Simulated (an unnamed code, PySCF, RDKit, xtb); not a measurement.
# NaB2GeH3: a search for the lowest isomer, part 2 of 2

Given the formula NaB2GeH3 and nothing else, which arrangement of the atoms is the most stable in the gas at 298.15 K, and what are its properties?

xtb, the unnamed code and PySCF; isolated molecules. Earlier steps stand in the parts before.

## (10) The final energy

Single points at CCSD(T)/def2-TZVP on the refined geometries decide the order.

c041a, CCSD(T)/def2-TZVP:

File input.yaml:

```yaml
crystal:
  periodic: [false, false, false]
  atoms:
    - symbol: B
      position_ang: [-1.704047, -0.990951, 0.082134]
    - symbol: B
      position_ang: [-1.851644, -1.376403, 1.624454]
    - symbol: Ge
      position_ang: [0.084177, -1.177451, 1.318888]
    - symbol: Na
      position_ang: [-4.092088, -1.279565, 0.643343]
    - symbol: H
      position_ang: [-2.578300, -1.649507, 2.556976]
    - symbol: H
      position_ang: [-0.490459, -0.810140, -0.345388]
    - symbol: H
      position_ang: [-2.318356, -0.774997, -0.959060]
basis:
  gaussian:
    orbitals: def2-TZVP
correlation:
  method: ccsd_t
  frozen_orbitals: {Ge: 9, B: 1, H: 0, Na: 1}
```

On the command line:

```bash
$ dft run input.yaml --threads 2 --pin off --max-ram 4350MiB --events-out events.jsonl --progress --plain --runs-dir runs
```

Log, cut to the lines that bear on the results:

```text
Warning: RAYON_NUM_THREADS=2 ignored (pool sized by the plan → 2); use --threads N
Functional definition: HF
  name "HF"
[...]
1147 factors; integrals over basis functions are off by at most 9.8e-4 eV
[...]
mean field -62267.71418580 eV, -2288.2962897556 hartree, gradient 3.1e-6 eV, S^2 0.000000; 1 other end points of the search recorded, 0 dependent functions left out
12 core orbitals not correlated: weight in the atoms' cores, before any rotation towards them, 1.000 or more for the frozen orbitals, at most 0.000 for the correlated occupied ones
reference -62267.71418580 eV, -2288.2962897556 hartree; 16, 16 occupied and 132, 132 virtual orbitals, 1147 factors
second order -17.42554161 eV of doubles, -0.00000000 eV of singles
cycle   1  -17.48359393 eV  change   -5.8e-2 eV  update   1.1e-1
[...]
cycle  10  -18.03464186 eV  change    8.6e-6 eV  update   2.8e-5
perturbative correction -0.78464473 eV, -0.0288351620 hartree
Total energy: -62286.53347239 eV, -2288.9878857815 hartree
```

Run time: 50 s. Hardware: 2 threads of Arm Neoverse V1, shared host; peak memory 1.3 GiB.

## (11) c687ar at CCSD(T)/def2-TZVP

File input.yaml:

```yaml
crystal:
  periodic: [false, false, false]
  atoms:
    - {symbol: B, position_ang: [-3.084659, -0.470002, 0.441202]}
    - {symbol: B, position_ang: [-2.001665, -1.585016, -0.005449]}
    - {symbol: Ge, position_ang: [-1.563920, -0.602817, 1.649372]}
    - {symbol: Na, position_ang: [0.147420, -2.697911, 0.517008]}
    - {symbol: H, position_ang: [-4.110103, 0.141627, 0.295283]}
    - {symbol: H, position_ang: [-0.534248, -0.434886, 2.797643]}
    - {symbol: H, position_ang: [-1.736455, -2.431850, -0.849740]}
basis:
  gaussian:
    orbitals: def2-TZVP
total_charge: 0
correlation:
  method: ccsd_t
  frozen_orbitals: {Ge: 9, B: 1, H: 0, Na: 1}
```

On the command line:

```bash
$ dft run input.yaml --threads 2 --pin off --max-ram 4350MiB --events-out events.jsonl --progress --plain --runs-dir runs
```

Log, cut to the lines that bear on the results:

```text
Warning: RAYON_NUM_THREADS=2 ignored (pool sized by the plan → 2); use --threads N
[... 2 set-up lines as earlier in the session ...]
[...]
1148 factors; integrals over basis functions are off by at most 9.3e-4 eV
[...]
mean field -62266.79563509 eV, -2288.2625336395 hartree, gradient 4.5e-6 eV, S^2 0.000000; 1 other end points of the search recorded, 0 dependent functions left out
12 core orbitals not correlated: weight in the atoms' cores, before any rotation towards them, 1.000 or more for the frozen orbitals, at most 0.000 for the correlated occupied ones
reference -62266.79563509 eV, -2288.2625336395 hartree; 16, 16 occupied and 132, 132 virtual orbitals, 1148 factors
second order -17.43178374 eV of doubles, -0.00000000 eV of singles
cycle   1  -17.42855200 eV  change    3.2e-3 eV  update   1.1e-1
[...]
cycle  10  -18.01558572 eV  change    1.6e-5 eV  update   1.7e-5
perturbative correction -0.79790247 eV, -0.0293223748 hartree
Total energy: -62285.60912328 eV, -2288.9539165783 hartree
```

It took 52 s on 2 threads of Arm Neoverse V1, shared host; peak memory 1.3 GiB.

## (12) The ranking

Energies in kcal/mol from c041a; G adds the thermal terms to the CCSD(T)/def2-TZVP energy.

```csv
label,SMILES,spin,PBE0-D3(BJ)/def2-SVP,HF/def2-TZVP,MP2/def2-TZVP,CCSD(T)/def2-TZVP,G,share at equilibrium,T1
c041a,[H]1[Ge]2[BH]3[Na][BH]132 ‡,singlet,0.0,0.0,0.0,0.0,0.0,100.0 %,0.013
c687ar,[H]1[Na]2[GeH]3[BH][B]123 ‡,singlet,24.4,21.2,21.0,21.3,19.7,< 0.1 %,0.013
c898b,[BH]1[BH2][Na][Ge]1 ‡,triplet,31.2,7.3,38.7,32.4,30.2,< 0.1 %,0.022
```

‡ marks the bonded skeleton alone, with all bonds drawn single: no Lewis structure was assigned that passes a check against the bond lengths.

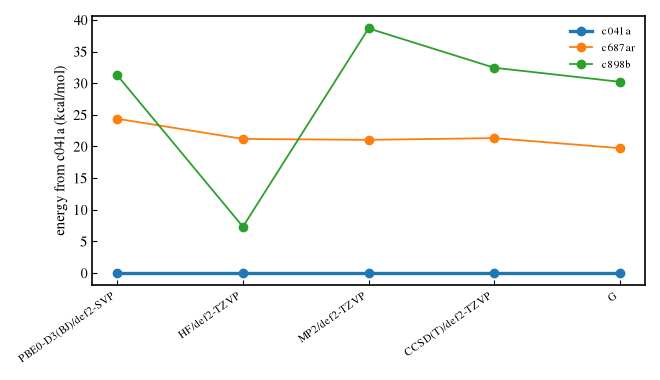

The finalists at each level, measured from c041a.

Lowest found: c041a, `[H]1[Ge]2[BH]3[Na][BH]132` ‡, a singlet of point group Cs. Bond lengths: B1–B2 1.597 Å, B1–Ge3 2.182 Å, B2–Ge3 1.970 Å, B1–Na4 2.470 Å, B2–Na4 2.448 Å, B2–H5 1.213 Å, B1–H6 1.299 Å, B1–H7 1.228 Å. Some angles: B1–B2–Ge3 74.6°, B1–B2–Na4 71.8°, Ge3–B2–Na4 146.4°, B2–B1–Ge3 60.5°, B2–B1–Na4 70.3°, Ge3–B1–Na4 130.8°, B1–Ge3–B2 44.9°, B1–Na4–B2 37.9°, B1–B2–H5 148.4°, Ge3–B2–H5 136.9°.

```xyz
7

B    -1.7040   -0.9910    0.0821
B    -1.8516   -1.3764    1.6245
Ge    0.0842   -1.1775    1.3189
Na   -4.0921   -1.2796    0.6433
H    -2.5783   -1.6495    2.5570
H    -0.4905   -0.8101   -0.3454
H    -2.3184   -0.7750   -0.9591
```

‡ marks the bonded skeleton alone, with all bonds drawn single: no Lewis structure was assigned that passes a check against the bond lengths.

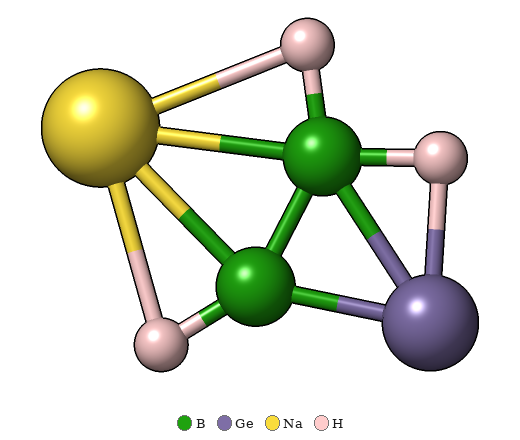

The lowest structure found, seen from a chosen angle (boron green, germanium purple, sodium yellow, hydrogen pink).

## (13) Density, orbitals and dipole (PBE0/def2-TZVPD)

File input.yaml:

```yaml
crystal:
  periodic: [false, false, false]
  atoms:
    - {symbol: B, position_ang: [-1.704047, -0.990951, 0.082134]}
    - {symbol: B, position_ang: [-1.851644, -1.376403, 1.624454]}
    - {symbol: Ge, position_ang: [0.084177, -1.177451, 1.318888]}
    - {symbol: Na, position_ang: [-4.092088, -1.279565, 0.643343]}
    - {symbol: H, position_ang: [-2.578300, -1.649507, 2.556976]}
    - {symbol: H, position_ang: [-0.490459, -0.810140, -0.345388]}
    - {symbol: H, position_ang: [-2.318356, -0.774997, -0.959060]}
basis:
  gaussian:
    orbitals: def2-TZVPD
hamiltonian:
  xc: pbe0
output:
  forces: true
  orbitals: {seedname: orbitals}
```

On the command line:

```bash
$ dft run input.yaml --threads 2 --pin off --max-ram 4350MiB --events-out events.jsonl --progress --plain --runs-dir runs
```

Log, cut to the lines that bear on the results:

```text
Warning: RAYON_NUM_THREADS=2 ignored (pool sized by the plan → 2); use --threads N
[... 2 set-up lines as earlier in the session ...]
[...]
1239 factors; their error is unknown
[...]
mean field -62323.72270596 eV, -2290.3545649074 hartree, gradient 5.3e-5 eV, S^2 0.000000; 0 other end points of the search recorded, 0 dependent functions left out
[...]
reference -62323.72276028 eV, -2290.3545669038 hartree; 28, 28 occupied and 162, 162 virtual orbitals, 1239 factors
[...]
Atom 2 at     0.084177    -1.177451     1.318888 Å, force    -0.060137    -0.001616    -0.013288 eV/Å
Atom 3 at    -4.092088    -1.279565     0.643343 Å, force     0.008510    -0.000343     0.003505 eV/Å
Atom 4 at    -2.578300    -1.649507     2.556976 Å, force     0.146060     0.070105    -0.249431 eV/Å
Atom 5 at    -0.490459    -0.810140    -0.345388 Å, force    -0.113114    -0.023965     0.072105 eV/Å
Atom 6 at    -2.318356    -0.774997    -0.959060 Å, force     0.098645    -0.051414     0.230104 eV/Å
Dipole moment:    -1.780387    -0.058773    -0.222986 e Å
```

Wall time 6.6 s (2 threads of Arm Neoverse V1, shared host); peak memory 0.52 GiB.

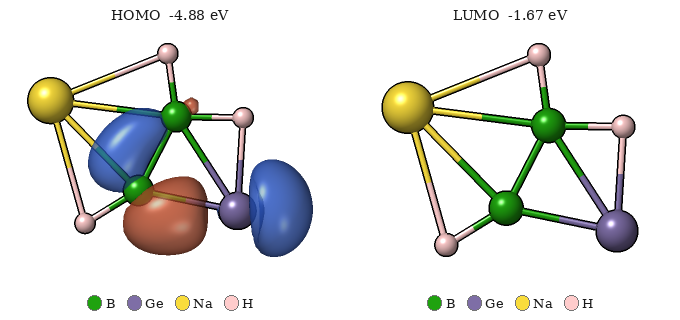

Frontier orbitals of this run, surfaces at ±0.2 Å^-3/2.

## (14) Frequencies after a tight-binding relaxation (GFN2-xTB)

File start.xyz:

```xyz
7
c041a
B     -1.704047    -0.990951     0.082134
B     -1.851644    -1.376403     1.624454
Ge     0.084177    -1.177451     1.318888
Na    -4.092088    -1.279565     0.643343
H     -2.578300    -1.649507     2.556976
H     -0.490459    -0.810140    -0.345388
H     -2.318356    -0.774997    -0.959060
```

On the command line:

```bash
$ xtb start.xyz --gfn 2 --ohess tight
```

Log, cut to the lines that bear on the results:

```text
[...]
         ::                     SUMMARY                     ::
         :::::::::::::::::::::::::::::::::::::::::::::::::::::
         :: total energy              -6.081088061882 Eh    ::
         :: gradient norm              0.000193101559 Eh/a0 ::
         :: HOMO-LUMO gap              1.683193986261 eV    ::
         ::.................................................::
         :: SCC energy                -6.135977447983 Eh    ::
         :: -> isotropic ES            0.068445579895 Eh    ::
         :: -> anisotropic ES         -0.000594759636 Eh    ::
         :: -> anisotropic XC          0.001416936055 Eh    ::
         :: -> dispersion             -0.004351954977 Eh    ::
         :: repulsion energy           0.054889386101 Eh    ::
         :: add. restraining           0.000000000000 Eh    ::
         :: total charge              -0.000000000000 e     ::
         :::::::::::::::::::::::::::::::::::::::::::::::::::::
[...]
          | TOTAL ENERGY               -6.081088061681 Eh   |
          | TOTAL ENTHALPY             -6.042383076149 Eh   |
          | TOTAL FREE ENERGY          -6.080763116501 Eh   |
          | GRADIENT NORM               0.000192719051 Eh/α |
[...]
```

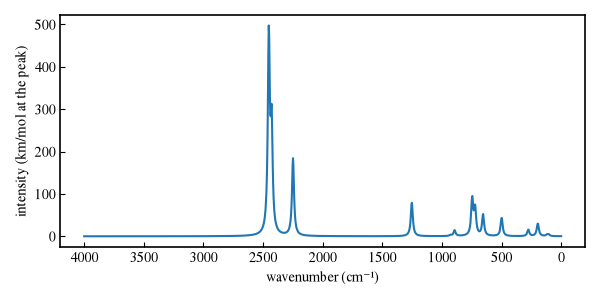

Harmonic infrared spectrum, unscaled, lines broadened by 10 cm⁻¹.

## (15) Electronic excitations (TD-PBE0/def2-SVPD)

An in-house driver calls PySCF's response routines at TD-PBE0/def2-SVPD; it has no typed input.

Log:

```text
coarse grid: 31304 points
cycle   1  E = -2289.8813568856  dE = -3.054e-01  |g| = 5.750e-01  |ddm| = 3.261e+00
cycle   2  E = -2289.6708623147  dE =  2.105e-01  |g| = 9.192e-01  |ddm| = 2.302e+00
cycle   3  E = -2289.9760800943  dE = -3.052e-01  |g| = 1.204e-01  |ddm| = 1.557e+00
cycle   4  E = -2289.9821857272  dE = -6.106e-03  |g| = 5.542e-02  |ddm| = 3.750e-01
cycle   5  E = -2289.9833809456  dE = -1.195e-03  |g| = 2.217e-02  |ddm| = 1.288e-01
cycle   6  E = -2289.9835444684  dE = -1.635e-04  |g| = 2.949e-03  |ddm| = 4.296e-02
cycle   7  E = -2289.9835475224  dE = -3.054e-06  |g| = 1.097e-03  |ddm| = 7.577e-03
final grid: 62888 points
cycle   8  E = -2289.9835290666  dE =  9.699e-08  |g| = 1.344e-03  |ddm| = 6.429e-03
cycle   9  E = -2289.9835286039  dE =  4.626e-07  |g| = 1.799e-03  |ddm| = 5.560e-03
cycle  10  E = -2289.9835295938  dE = -9.899e-07  |g| = 2.060e-04  |ddm| = 3.242e-03
cycle  11  E = -2289.9835296094  dE = -1.553e-08  |g| = 2.071e-05  |ddm| = 3.835e-04
cycle  12  E = -2289.9835296095  dE = -1.605e-10  |g| = 8.132e-06  |ddm| = 5.131e-05
converged SCF energy = -2289.9835296095

Static polarisability (au): isotropic 98.074, principal 67.803 82.883 143.536

Singlet excitations
state   eV       nm        f      main configurations
  1   2.4820    499.5   0.09285   H->L 0.99
  2   2.9013    427.3   0.00733   H-1->L 0.99
  3   2.9897    414.7   0.00120   H->L+1 0.96
  4   3.9616    313.0   0.01566   H->L+2 0.66, H-1->L+1 0.23, H->L+5 0.08
  5   4.1555    298.4   0.01443   H->L+3 0.83, H->L+6 0.13
  6   4.1815    296.5   0.15809   H-1->L+1 0.61, H->L+2 0.30
  7   4.3867    282.6   0.01099   H->L+6 0.83, H->L+3 0.12
  8   4.5391    273.1   0.00005   H-1->L+2 0.90

Triplet excitations (Tamm-Dancoff, eV): 2.2114 2.4183 2.8118
```

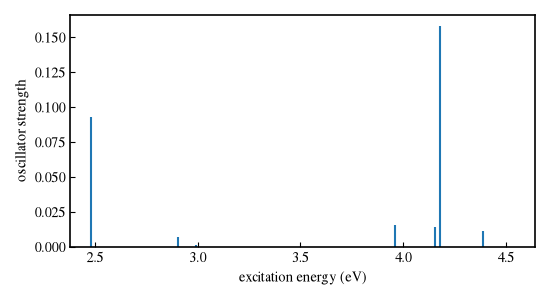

Vertical excitations as sticks.

The roots found:

```csv
excited state,energy (eV),strength
1,2.482,0.0929
2,2.901,0.0073
3,2.990,0.0012
4,3.962,0.0157
5,4.155,0.0144
6,4.181,0.1581
7,4.387,0.0110
8,4.539,0.0001
```

## (16) NMR shieldings (GIAO PBE0/pcSseg-1)

An in-house driver calls PySCF's response routines at GIAO PBE0/pcSseg-1; it has no typed input.

Log:

```text
coarse grid: 31304 points
cycle   1  E = -2289.9756077049  dE = -3.518e-01  |g| = 9.361e-01  |ddm| = 2.856e+00
cycle   2  E = -2289.7321927427  dE =  2.434e-01  |g| = 1.195e+00  |ddm| = 2.106e+00
cycle   3  E = -2290.0749563153  dE = -3.428e-01  |g| = 2.490e-01  |ddm| = 1.877e+00
cycle   4  E = -2290.1010532950  dE = -2.610e-02  |g| = 6.551e-02  |ddm| = 6.762e-01
cycle   5  E = -2290.1024588014  dE = -1.406e-03  |g| = 3.174e-02  |ddm| = 1.326e-01
cycle   6  E = -2290.1028354389  dE = -3.766e-04  |g| = 4.895e-03  |ddm| = 5.033e-02
cycle   7  E = -2290.1028430283  dE = -7.589e-06  |g| = 6.325e-04  |ddm| = 7.932e-03
final grid: 62888 points
cycle   8  E = -2290.1028388588  dE = -2.016e-09  |g| = 7.205e-04  |ddm| = 3.014e-03
cycle   9  E = -2290.1028385143  dE =  3.445e-07  |g| = 1.163e-03  |ddm| = 2.621e-03
cycle  10  E = -2290.1028390558  dE = -5.414e-07  |g| = 1.640e-04  |ddm| = 1.846e-03
cycle  11  E = -2290.1028390600  dE = -4.244e-09  |g| = 2.172e-05  |ddm| = 1.886e-04
cycle  12  E = -2290.1028390602  dE = -1.482e-10  |g| = 6.866e-06  |ddm| = 6.338e-05
converged SCF energy = -2290.1028390602

GIAO shielding tensors (ppm)
atom      isotropic    diamagn.    paramagn.     s11        s22        s33       span
  0 B       75.628     204.556    -128.928     -5.573     55.907    176.549    182.122
  1 B       64.674     207.053    -142.379    -28.971     47.912    175.080    204.052
  2 Ge     854.074    2756.818   -1902.745  -1244.540   1812.344   1994.417   3238.957
  3 Na     562.643     626.771     -64.128    513.721    575.010    599.198     85.477
  4 H       23.713      29.951      -6.239     14.815     27.745     28.578     13.763
  5 H       25.435      33.684      -8.248     20.723     27.721     27.862      7.140
  6 H       23.752      31.658      -7.906     19.195     25.369     26.693      7.498
```

Isotropic shieldings (absolute, not shifts):

```csv
atoms,shielding (ppm)
B1,75.6
B2,64.7
Ge3,854.1
Na4,562.6
H5,23.71
H6,25.44
H7,23.75
```

## (17) The cation at the same geometry (PBE0/def2-TZVPD)

Changes to input.yaml since step 13:

```diff
@@ -13,6 +13,7 @@
     orbitals: def2-TZVPD
+total_charge: 1
+magnetization:
+  spin_polarized: true
+  initial_magnetization: 1
 hamiltonian:
   xc: pbe0
-output:
-  forces: true
-  orbitals: {seedname: orbitals}
```

On the command line:

```bash
$ dft run input.yaml --threads 2 --pin off --max-ram 4350MiB --events-out events.jsonl --progress --plain --runs-dir runs
```

Log, cut to the lines that bear on the results:

```text
Warning: RAYON_NUM_THREADS=2 ignored (pool sized by the plan → 2); use --threads N
[... 2 set-up lines as earlier in the session ...]
[...]
1239 factors; their error is unknown
[...]
mean field -62317.00310219 eV, -2290.1076240238 hartree, gradient 2.1e-5 eV, S^2 0.759890; 2 other end points of the search recorded, 0 dependent functions left out
reference -62317.00313683 eV, -2290.1076252968 hartree; 28, 27 occupied and 162, 163 virtual orbitals, 1239 factors
Total energy: -62317.00313683 eV, -2290.1076252968 hartree
```

It took 16 s on 2 threads of Arm Neoverse V1, shared host; peak memory 0.66 GiB.

Difference from the parent: 6.72 eV.

## (18) The anion at the same geometry (PBE0/def2-TZVPD)

Changes to input.yaml since step 17:

```diff
@@ -13,3 +13,2 @@
     orbitals: def2-TZVPD
-total_charge: 1
 magnetization:
@@ -17,3 +16,6 @@
   initial_magnetization: 1
+scf:
+  lower_state_search: off
 hamiltonian:
   xc: pbe0
+total_charge: -1
```

On the command line:

```bash
$ dft run input.yaml --threads 2 --pin off --max-ram 4350MiB --events-out events.jsonl --progress --plain --runs-dir runs
```

Log, cut to the lines that bear on the results:

```text
Warning: RAYON_NUM_THREADS=2 ignored (pool sized by the plan → 2); use --threads N
[... 2 set-up lines as earlier in the session ...]
[...]
1239 factors; their error is unknown
[...]
mean field -62324.50905518 eV, -2290.3834627085 hartree, gradient 7.2e-6 eV, S^2 0.750147; 0 other end points of the search recorded, 0 dependent functions left out
reference -62324.50912116 eV, -2290.3834651329 hartree; 29, 28 occupied and 161, 162 virtual orbitals, 1239 factors
Total energy: -62324.50912116 eV, -2290.3834651329 hartree
Checks for a lower state left out: stability, starts, cluster_reference, orbital_swaps, neighbouring_geometries, increment
```

Wall time 6.3 s (2 threads of Arm Neoverse V1, shared host); peak memory 0.58 GiB.

Parent less the species with the added electron: 0.79 eV.

## (19) The triplet at the same geometry (PBE0/def2-TZVPD)

Changes to input.yaml since step 18:

```diff
@@ -1 +1,3 @@
+basis:
+  gaussian: {orbitals: def2-TZVPD}
 crystal:
@@ -10,12 +12,3 @@
     - {symbol: H, position_ang: [-2.318356, -0.774997, -0.959060]}
-basis:
-  gaussian:
-    orbitals: def2-TZVPD
-magnetization:
-  spin_polarized: true
-  initial_magnetization: 1
-scf:
-  lower_state_search: off
-hamiltonian:
-  xc: pbe0
-total_charge: -1
+magnetization: {spin_polarized: true, initial_magnetization: 2}
+hamiltonian: {xc: {name: PBE0}}
```

On the command line:

```bash
$ dft run input.yaml --threads 2 --pin off --max-ram 4350MiB --events-out events.jsonl --progress --plain --runs-dir runs
```

Log, cut to the lines that bear on the results:

```text
Warning: RAYON_NUM_THREADS=2 ignored (pool sized by the plan → 2); use --threads N
[... 2 set-up lines as earlier in the session ...]
[...]
1239 factors; their error is unknown
[...]
mean field -62321.39293391 eV, -2290.2689473638 hartree, gradient 1.9e-5 eV, S^2 2.015650; 7 other end points of the search recorded, 0 dependent functions left out
reference -62321.39298820 eV, -2290.2689493589 hartree; 29, 27 occupied and 161, 163 virtual orbitals, 1239 factors
Total energy: -62321.39298820 eV, -2290.2689493589 hartree
```

Run time: 45 s. Hardware: 2 threads of Arm Neoverse V1, shared host; peak memory 0.93 GiB.

It lies 2.33 eV above the singlet.

## (20) Outcome

What follows sums up all 2 parts.

| quantity | value |
| --- | --- |
| lowest structure found | [H]1[Ge]2[BH]3[Na][BH]132 ‡, singlet, Cs |
| next finalist | [H]1[Na]2[GeH]3[BH][B]123 ‡, singlet, 19.7 kcal/mol higher in G |
| share at equilibrium, among the finalists | 100.0 % |
| funnel | 78 starts, 30 minima at GFN2-xTB, 17 screening runs, 3 rescued, 6 relaxed, 3 ranked |
| harmonic wavenumbers, lowest and highest (PBE0-D3(BJ)/def2-SVP) | 64 and 2592 cm⁻¹ |
| rotational constants, same geometry | 0.7247, 0.05093, 0.04759 cm⁻¹ |
| dipole moment (PBE0/def2-TZVPD) | 8.62 D |
| HOMO energy (PBE0/def2-TZVPD) | -4.88 eV |
| LUMO energy (PBE0/def2-TZVPD) | -1.67 eV |
| HOMO–LUMO gap (PBE0/def2-TZVPD) | 3.21 eV |
| lowest excitation (TD-PBE0/def2-SVPD) | 2.48 eV (f = 0.093) |
| strongest of the states computed, same level | 4.18 eV (f = 0.158) |
| lowest triplet excitation, same level, Tamm-Dancoff | 2.21 eV |
| vertical ionisation energy | 6.72 eV |
| vertical electron affinity | 0.79 eV |
| vertical triplet less singlet | +2.33 eV |

What this shows: The search ends on `[H]1[Ge]2[BH]3[Na][BH]132` ‡. The margin of 19.7 kcal/mol over the next finalist is beyond the usual error of the last level; it says nothing of structures that weren't ranked. PBE0-D3(BJ)/def2-SVP, HF/def2-TZVP and MP2/def2-TZVP already put its bonding pattern lowest among the structures in one piece. 2 minima inside the window were never screened. Lowest found is not proven lowest: the search is finite, and each finalist counts with one conformer. Patterns outside the rules of the enumeration were met only by chance. Bonds to the alkali or alkaline-earth atom are largely ionic, and its place along soft bends is ill-defined.

‡ marks the bonded skeleton alone, with all bonds drawn single: no Lewis structure was assigned that passes a check against the bond lengths.
